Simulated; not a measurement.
Ligand exchange: SiH3(OH) + C4H12Si → SiH3(SiH3) + C4H10O

Gas-phase species: SiH3(OH) (silanol), singlet; C4H12Si `CC(C)(C)[SiH3]`, singlet; SiH3(SiH3) (disilane), singlet; C4H10O (tert-butanol) `CC(C)(C)O`, singlet. The partners trade OH for SiH3: Si–OH and C–SiH3 bonds give way to Si–SiH3 and C–OH.

Shapes, held fixed at every level: PBE0-D4/def2-TZVP. Flexible molecules stand in one conformer, not always the lowest. Programs: an electronic-structure code. Electronic energies: no zero-point or thermal term.

| level | kind | ΔE (kJ/mol) | less CCSD(T)/CBS estimate |
| --- | --- | --- | --- |
| HF/def2-SVP | Hartree–Fock | +103.6 | -23.8 |
| HF/def2-TZVPP | Hartree–Fock | +126.2 | -1.2 |
| SPW92/def2-TZVPP | LDA | +101.4 | -26.0 |
| B3LYP-D4/def2-TZVPP | global hybrid | +122.6 | -4.8 |
| r2SCAN0-D4/def2-TZVPP | global hybrid | +120.2 | -7.2 |
| wB97M-V/def2-TZVPP | range-separated hybrid | +127.5 | +0.1 |
| MP2/def2-TZVPP | perturbation theory | +142.7 | +15.3 |
| CCSD(T)/CBS estimate | coupled cluster or CI | +127.4 | 0.0 |

The highest level, CCSD(T)/CBS estimate, gives ΔE = +127.4 kJ/mol; the levels span +101.4 to +142.7. The column of differences is taken from that level and isn't an error. No measured value is set beside it here. The CBS estimate extrapolates MP2 from def2-TZVPP and def2-QZVPP and adds CCSD(T) − MP2 in the triple-zeta set, cores frozen.

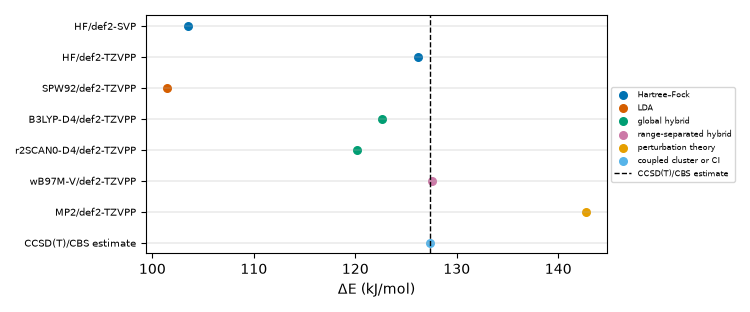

The values of the table, level by level.

Timing: 30 timed runs behind this (inputs of 6 to 17 atoms) took 0.4 s to 17 min of wall time each (median 4.7 s), on 2 to 4 threads of Arm Neoverse V1 or Intel Xeon 6975P-C (where recorded). Among them: CCSD(T)/def2-SVP single point (4 runs), 0.4 to 12 s each; CCSD(T)/def2-TZVPP single point (4 runs), 5.5 s to 17 min each. This isn't a like-for-like benchmark. Some hosts were shared, and the program was a development build.
